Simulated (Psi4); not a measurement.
# CH3F3Si (methyltrifluorosilane) at MP3/6-31G(d) (spherical functions)

What is the vertical ionisation energy of CH3F3Si (methyltrifluorosilane) at MP3/6-31G* (spherical functions)? 

The calculation is run with Psi4 1.11.

1 further run of the same task is left out (set aside as unsound or not needed).

## Step 1: The system as given

CH3F3Si has 8 atoms, charge 0, and is taken as a singlet. As SMILES, `C[Si](F)(F)F`. The coordinates come from a PBE0-D4/def2-TZVP relaxation.

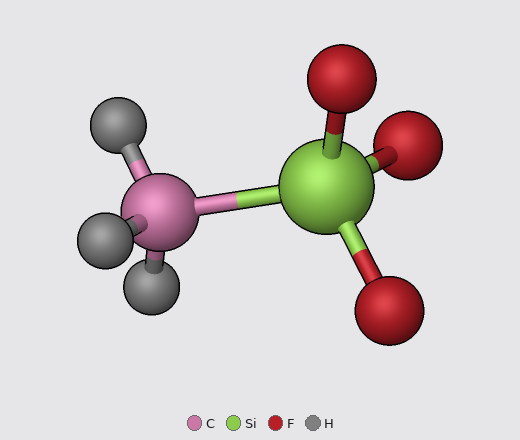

Viewed from a chosen angle; carbon pink, silicon green, fluorine red, hydrogen grey.

## Step 2: The energy at MP3/6-31G(d) (spherical functions)

Contents of job.dat:

```
memory 1.6 GB

molecule geom {
  C
  Si 1 r2
  F 2 r3 1 a3
  F 2 r4 3 a4 1 d4
  F 2 r5 3 a5 4 d5
  H 1 r6 2 a6 5 d6
  H 1 r7 6 a7 2 d7
  H 1 r8 7 a8 6 d8

  r2 = 1.827746
  r3 = 1.578835
  a3 = 111.75967
  r4 = 1.578877
  a4 = 107.09199
  d4 = -122.69471
  r5 = 1.578799
  a5 = 107.09501
  d5 = -114.60457
  r6 = 1.091836
  a6 = 110.50576
  d6 = 179.89983
  r7 = 1.091818
  a7 = 108.41558
  d7 = -121.23316
  r8 = 1.091775
  a8 = 108.42554
  d8 = 117.51919
  units angstrom
  symmetry c1
  no_reorient
  no_com
}

set puream true
set e_convergence 1e-09
set d_convergence 1e-08
set scf_type pk
set num_frozen_docc 9
set mp_type conv

energy_value, wavefunction = energy('mp3/6-31G*', return_wfn=True)
```

On the command line:

```bash
$ psi4 job.dat job.out -n 1
```

job.out:

```text
[...]
  Running in c1 symmetry.
[...]
  Nuclear repulsion =  263.834405168248509
[...]
  Multiplicity = 1
[...]
  Nalpha       = 25
  Nbeta        = 25
[...]
    Number of basis functions: 80
[...]
   @RHF iter   1:  -626.95935342807127   -1.01997e+00   6.39497e-03 ADIIS/DIIS
[...]
   @RHF iter  10:  -627.06801620386989   -3.18323e-12   4.40645e-09 DIIS
[...]
    Orbital Energies [Eh]
    ---------------------
    Doubly Occupied:
       1A    -68.888002     2A    -26.306453     3A    -26.306443
       4A    -26.306423     5A    -11.234540     6A     -6.232294
       7A     -4.340933     8A     -4.340932     9A     -4.338328
      10A     -1.626687    11A     -1.597477    12A     -1.597450
      13A     -0.985645    14A     -0.808014    15A     -0.736335
      16A     -0.736324    17A     -0.708849    18A     -0.683992
      19A     -0.683988    20A     -0.658176    21A     -0.658161
      22A     -0.640453    23A     -0.584178    24A     -0.584142
      25A     -0.518977
[...]
  @RHF Final Energy:  -627.06801620386989
   => Energetics <=
    Nuclear Repulsion Energy =            263.8344051682485087
    One-Electron Energy =               -1397.5984504254315652
    Two-Electron Energy =                 506.6960290533132820
    Total Energy =                       -627.0680162038698882
[...]
 Multipole Moments:
 ------------------------------------------------------------------------------------
     Multipole            Electronic (a.u.)      Nuclear  (a.u.)        Total (a.u.)
 ------------------------------------------------------------------------------------
 L = 1.  Multiply by 2.5417464519 to convert [e a0] to [Debye]
 Dipole X            :          0.0000129           -0.0002503           -0.0002374
 Dipole Y            :          0.0001828           -0.0002747           -0.0000919
 Dipole Z            :          6.9009404           -7.8720238           -0.9710834
 Magnitude           :                                                    0.9710835
[...]
	SCS-MP2 Total Energy (a.u.)        :  -627.76507817407230
	SOS-MP2 Total Energy (a.u.)        :  -627.75264699017521
[...]
	SOS-PI-MP2 Total Energy (a.u.)     :  -627.80531089681404
[...]
	MP2 Total Energy (a.u.)            :  -627.78994054186660
[...]
	SCS-MP3 Total Energy (a.u.)        :  -627.76704065129798
[...]
	MP3 Total Energy (a.u.)            :  -627.79779045076918
[...]
```

It took 13 s on 1 thread of Intel Xeon Platinum 8259CL at 2.50GHz (Skylake/Cascade Lake), shared host; peak memory 0.43 GiB.

## Step 3: The doublet cation

Contents of ch3f3si_ase.py:

```python
import numpy as np
from ase.calculators.psi4 import Psi4
from ase import Atoms

atoms = Atoms(['C', 'Si', 'F', 'F', 'F', 'H', 'H', 'H'], positions=[
    [-0.805300, -0.182700, 0.524000],
    [0.702800, 0.141500, -0.456400],
    [1.973400, -0.547200, 0.179200],
    [0.569400, -0.403000, -1.932400],
    [1.014000, 1.686000, -0.557800],
    [-1.002200, -1.255200, 0.579500],
    [-0.690300, 0.199900, 1.540100],
    [-1.669800, 0.303700, 0.067900],
])
calc = Psi4(atoms=atoms, method='mp3', basis='6-31G*', memory='1600MB', num_threads=1, charge=1, multiplicity=2, label='calc', reference='uhf')
calc.psi4.set_options({'puream': True, 'e_convergence': 1e-09, 'd_convergence': 1e-08, 'scf_type': 'pk', 'num_frozen_docc': 9, 'maxiter': 200, 'mp_type': 'conv'})
atoms.calc = calc

print(f'energy: {atoms.get_potential_energy():.6f} eV')
```

On the command line:

```bash
$ python ch3f3si_ase.py
```

calc.dat:

```text
[...]
  Running in c1 symmetry.
[...]
  Nuclear repulsion =  263.834403530790382
[...]
  Multiplicity = 2
[...]
  Nalpha       = 25
  Nbeta        = 24
[...]
    Number of basis functions: 80
[...]
   @UHF iter   1:  -626.48185706520110   -5.42478e-01   6.31828e-03 DIIS/ADIIS
[...]
   @UHF iter  14:  -626.60489553814227   -1.81899e-12   5.14219e-09 DIIS
[...]
   @S^2 Observed:                7.570141906E-01
[...]
    Orbital Energies [Eh]
    ---------------------
    Alpha Occupied:
       1A    -69.200589     2A    -26.545838     3A    -26.545826
       4A    -26.545822     5A    -11.593791     6A     -6.540125
       7A     -4.653135     8A     -4.646228     9A     -4.646227
      10A     -1.860420    11A     -1.830140    12A     -1.830120
      13A     -1.358422    14A     -1.057068    15A     -0.970841
      16A     -0.970836    17A     -0.967290    18A     -0.922602
      19A     -0.922588    20A     -0.906801    21A     -0.906792
      22A     -0.879239    23A     -0.878676    24A     -0.878669
      25A     -0.866557
    Alpha Virtual:
[...]
  @UHF Final Energy:  -626.60489553814227
   => Energetics <=
    Nuclear Repulsion Energy =            263.8344035307903823
    One-Electron Energy =               -1384.2799681917422276
    Two-Electron Energy =                 493.8406691228094019
    Total Energy =                       -626.6048955381422729
  UHF NO Occupations:
  HONO-2 :   23  A 1.9989595
  HONO-1 :   24  A 1.9982928
[...]
 Multipole Moments:
 ------------------------------------------------------------------------------------
     Multipole            Electronic (a.u.)      Nuclear  (a.u.)        Total (a.u.)
 ------------------------------------------------------------------------------------
 L = 1.  Multiply by 2.5417464519 to convert [e a0] to [Debye]
 Dipole X            :          3.7787940           -6.4951306           -2.7163367
 Dipole Y            :          0.8124206           -1.3962588           -0.5838382
 Dipole Z            :         -2.4566449            4.2228542            1.7662093
 Magnitude           :                                                    3.2922405
[...]
	SCS-MP2 Total Energy (a.u.)        :  -627.29028042152379
	SOS-MP2 Total Energy (a.u.)        :  -627.27774828931865
[...]
	SOS-PI-MP2 Total Energy (a.u.)     :  -627.32950619325538
[...]
	MP2 Total Energy (a.u.)            :  -627.31534468593406
[...]
	SCS-MP3 Total Energy (a.u.)        :  -627.29133761475464
[...]
	MP3 Total Energy (a.u.)            :  -627.31957345885735
[...]
```

The script printed:

```text
energy: -17070.235074 eV
```

Wall time 17 s (1 thread of Intel Xeon Platinum 8259CL at 2.50GHz (Skylake/Cascade Lake), shared host); peak memory 0.45 GiB.

## Step 4: Summary of results

Level: MP3/6-31G* (spherical functions), 9 core orbitals frozen.

| quantity | value |
| --- | --- |
| singlet CH3F3Si: total energy | -627.79779 Eh |
| singlet CH3F3Si: HOMO energy (Hartree–Fock orbitals) | -14.12 eV |
| singlet CH3F3Si: LUMO energy (Hartree–Fock orbitals) | 5.07 eV |
| singlet CH3F3Si: HOMO–LUMO gap (Hartree–Fock orbitals) | 19.19 eV |
| singlet CH3F3Si: correlation energy (9 core orbitals frozen) | -729.8 mEh |
| doublet cation: total energy | -627.31957 Eh |
| doublet cation: HOMO energy (Hartree–Fock orbitals) (highest over α and β) | -23.49 eV |
| doublet cation: LUMO energy (Hartree–Fock orbitals) (lowest over α and β) | -11.16 eV |
| doublet cation: correlation energy (9 core orbitals frozen) | -714.7 mEh |
| doublet cation: ⟨S²⟩ of the reference determinant | 0.757 |
| vertical ionisation energy (to the doublet cation) | 13.013 eV |

What this shows: Removing an electron at fixed nuclei costs 13.01 eV (300 kcal/mol).
